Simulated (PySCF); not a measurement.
## Electronic structure of C$_{8}$H$_{7}$P in real space

```yaml
atoms:
  - { symbol: C, position_ang: [2.7605, 1.9148, 0.1864] }
  - { symbol: C, position_ang: [2.3290, 0.8316, -0.0857] }
  - { symbol: C, position_ang: [1.7811, -0.4706, -0.3677] }
  - { symbol: P, position_ang: [0.8054, -1.1100, 1.1195] }
  - { symbol: C, position_ang: [0.0953, -2.4931, 0.2648] }
  - { symbol: C, position_ang: [-0.3451, -3.4983, -0.2261] }
  - { symbol: C, position_ang: [-0.5871, -0.0345, 0.9555] }
  - { symbol: C, position_ang: [-1.5187, 0.7291, 0.9824] }
  - { symbol: C, position_ang: [-2.6435, 1.6351, 0.9521] }
  - { symbol: H, position_ang: [3.1532, 2.8636, 0.3987] }
  - { symbol: H, position_ang: [2.5893, -1.1839, -0.5639] }
  - { symbol: H, position_ang: [1.1223, -0.4256, -1.2410] }
  - { symbol: H, position_ang: [-0.7483, -4.3539, -0.6852] }
  - { symbol: H, position_ang: [-2.7388, 2.1409, 1.9131] }
  - { symbol: H, position_ang: [-2.5011, 2.3818, 0.1707] }
  - { symbol: H, position_ang: [-3.5609, 1.0820, 0.7502] }
```

Geometry: GFN2-xTB.

Theory: CAM-B3LYP/def2-SVPD, SCF density, gas phase in PySCF.

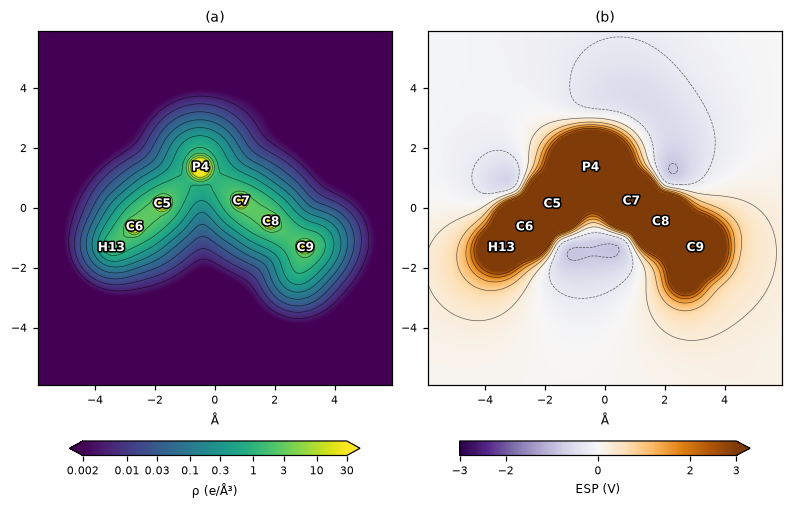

Figure 1. (a) electron density; (b) electrostatic potential on the plane of atoms C5, P4 and C7.

Interpret the plot.

Atoms in the plane: P, C and H. C–C (1.20 Å): ρ at the midpoint is about 2.7 e/Å³. C–P (1.77 Å): ρ at the midpoint is about 1.2 e/Å³. C–H (1.05 Å): ρ at the midpoint is about 2.1 e/Å³. In this plane, outside the dense part of the molecule, the potential is most negative (−0.9 V) near C7.

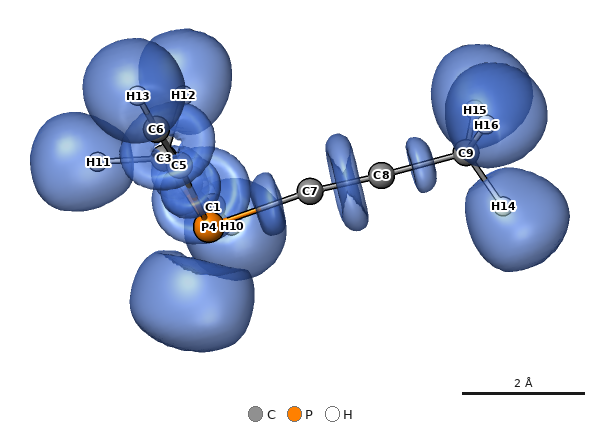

Figure 2. Isosurface of the electron localisation function at 0.85 (blue), seen from one side. Core shells and regions of very low density are left out.

Identify the bonds, lone pairs and shells in this picture.

At this value the surface marks out five regions between bonded C–C atoms (shared pairs), three regions between bonded C–P atoms (shared pairs), seven regions around hydrogen nuclei and one lobe on P, pointing away from the bonds (lone pairs). Along the contacts the grid gives the following. C–C (1.20 Å): the ELF peaks at about 0.85 between the atoms; a short, multiple covalent bond. C–P (1.77 Å): the ELF peaks at about 0.95 between the atoms: a covalent bond.

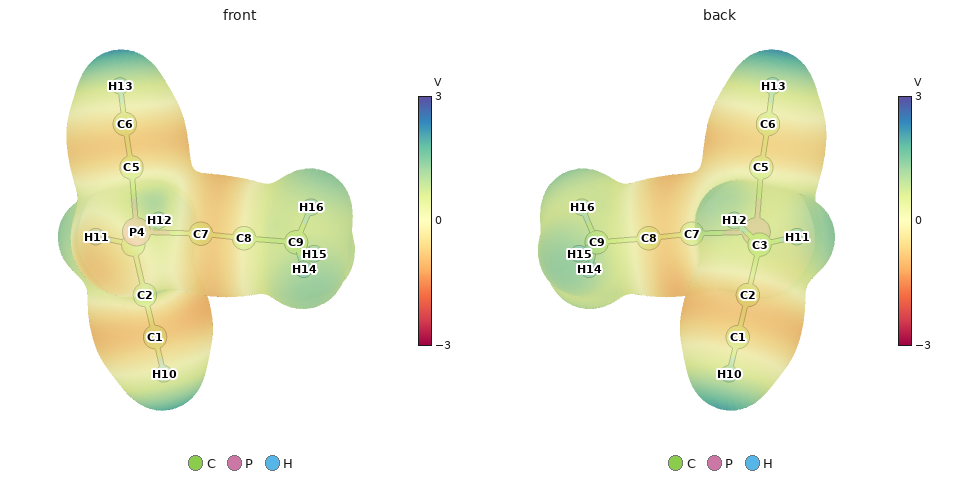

Figure 3. The electrostatic potential painted on the density surface at 0.004 e/bohr³, seen from the front and from behind; the colour scale runs from red (negative) to blue (positive).

Which sites attract a positive test charge, and which a negative one?

A positive charge is drawn to the negative regions and a negative charge to the positive ones. The most negative region (about −1.0 V) lies over C1, C2 and C7, the most positive (about +2.1 V) over H13.

How polar is the molecule by this calculation?

Its dipole moment is 1.76 D.

Timing: the TDDFT CAM-B3LYP/def2-SVPD run behind this (16 atoms in its input) took 99 s on one thread of Arm Neoverse V1, with a peak memory of 1.1 GiB. The host was shared, so the time is rough.
